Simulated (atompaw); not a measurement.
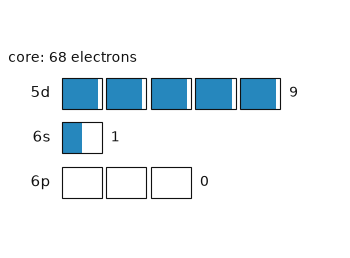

**Figure 1.** The valence shells of the reference configuration: a box for each of the 2l + 1 orbitals, shaded by the share of the shell that is filled, with the electron count at the right.

# Run report: Pt, pseudopotential generation

Platinum (Pt, Z = 78), core [Xe] 4f14, reference valence 5d9 6s1 6p0, valence charge 10. Level asked for: PAW (atompaw) potential, PBEsol, scalar-relativistic, made with atompaw 4.2.0.5.

## The input
```
Pt 78
GGA-PBESOL scalarrelativistic loggrid 2001 logderivrange -2 5 176
6 6 5 4 0 0
6 0 1
6 1 0
5 2 9
0 0 0
c
c
c
c
c
v
c
c
c
c
v
c
c
v
c
2
3.00 2.40 2.05 2.35
y
2
n
y
2.8
n
y
0.1
n
custom rrkj gramschmidtortho besselshape
3 0 vpsmatchnc
3.00
1.95
3.00
3.00
3.00
1.45
```

The lines that ask for output files, and the closing END, are left off the end of the input.

Hardware: 1 CPU thread, shared host.

Command:
```bash
atompaw < Pt.input > Pt.log
```

## The program's output
```
 Completed calculations for Pt (AE)

 Exchange-correlation type: GGA, Perdew-Burke-Ernzerhof modified (PBEsol)

 Radial integration grid is logarithmic
 r0 =   8.7953405E-05 h =   6.8603656E-03   n =      2001 rmax =   8.0000000E+01

 Scalar relativistic calculation

 AEatom converged in  37 iterations
   nz     =  78.00
   delta  =       4.372274862743E-15

 All Electron Orbital energies:
  n  l      occupancy      energy
  1  0      2.0000000E+00 -5.7631285E+03
  2  0      2.0000000E+00 -1.0124423E+03
  3  0      2.0000000E+00 -2.3780082E+02
  4  0      2.0000000E+00 -5.1074564E+01
  5  0      2.0000000E+00 -7.4881657E+00
  6  0      1.0000000E+00 -4.1877799E-01
  2  1      6.0000000E+00 -8.7742347E+02
  3  1      6.0000000E+00 -1.9849111E+02
  4  1      6.0000000E+00 -3.8184400E+01
  5  1      6.0000000E+00 -4.1189461E+00
  6  1      0.0000000E+00 -5.7213760E-02
  3  2      1.0000000E+01 -1.5587722E+02
  4  2      1.0000000E+01 -2.2540584E+01
  5  2      9.0000000E+00 -4.5329920E-01
  4  3      1.4000000E+01 -5.1551243E+00

 Total energy
   Total                    :   -36816.73028869364498

 ---
 Completed calculations for Pt (SC)

 Exchange-correlation type: GGA, Perdew-Burke-Ernzerhof modified (PBEsol)

 Radial integration grid is logarithmic
 r0 =   8.7953405E-05 h =   6.8603656E-03   n =      2001 rmax =   8.0000000E+01

 Scalar relativistic calculation

 SCatom converged in   4 iterations
   nz     =  78.00
   delta  =       2.073479231440E-15

 Valence Electron Orbital energies:
  n  l      occupancy      energy
   6  0      1.0000000E+00 -4.1877799E-01
   6  1      0.0000000E+00 -5.7213760E-02
   5  2      9.0000000E+00 -4.5329919E-01

 Total energy
   Total                    :   -36816.73028864214575
   Valence                  :     -736.54630162511864

 PAW parameters:
       lmax =            2
         rc =    3.0124201792724921
        irc =         1523
   rc_shape =    2.4021023200592198
    rc_vloc =    2.0514557325972071
    rc_core =    2.3531678991492910
   Vloc: VPS match (norm-conservation) with l= 3;e=   0.0000E+00
   Projector type: RRKJ pseudization + Gram-Schmidt ortho.
   Bessel compensation charge shape zeroed at   2.4021E+00

 Number of basis functions     6
 No.   n  nodes  l      Energy         Cp coeff         Occ
  1    6    5    0   -0.4187780E+00  0.1000000E+01  0.1000000E+01
  2  999    6    0    0.2000000E+01  0.3798640E+00  0.0000000E+00
  3    6    4    1   -0.5721376E-01  0.1000000E+01  0.0000000E+00
  4  999    5    1    0.2800000E+01  0.1253889E+00  0.0000000E+00
  5    5    2    2   -0.4532992E+00  0.1000000E+01  0.9000000E+01
  6  999    3    2    0.1000000E+00  0.1044861E+01  0.0000000E+00

 Eigenvalues of overlap operator (in the basis of projectors):
    1       -3.02303272E+01
    2       -2.47084825E-01
    3        4.91604705E-02
    4        1.23426965E+01
    5        1.57617534E+01
    6        6.21971954E+01

The overlap operator has at least one negative eigenvalue!
It might be not positive definite...
Program is stopping.
This probably means that your projectors are too similar
or that your PAW basis is incomplete.
Advice: try to change your input parameters (f.i. : reference energies).
```

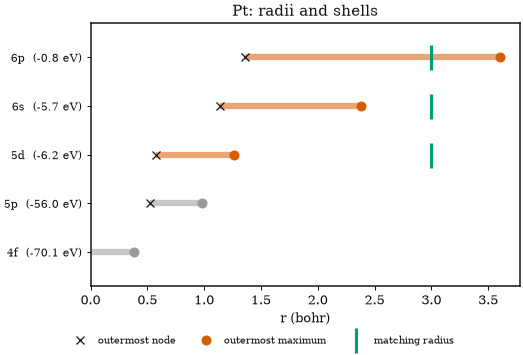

**Figure 2.** Outer shells of the all-electron reference atom: each bar runs from the outermost node (or the nucleus) to the outermost maximum of u(r); the tick is the radius chosen for the pseudo-wave. Shells without a tick have no pseudo-wave of their own. Levels, nodes and maxima are from ld1.x, scalar-relativistic.

- Radii against the shells: 5d: 3.00 bohr, outside the maximum; 6s: 3.00 bohr, outside the maximum; 6p: 3.00 bohr, between node and maximum.

## What the run reported

- outcome: ended with an error
- wall time: 10 s

## What went wrong

The generator stopped with the message “atompaw: The overlap operator has at least one negative eigenvalue!”. In words: the overlap operator built from these waves and projectors is not positive definite.
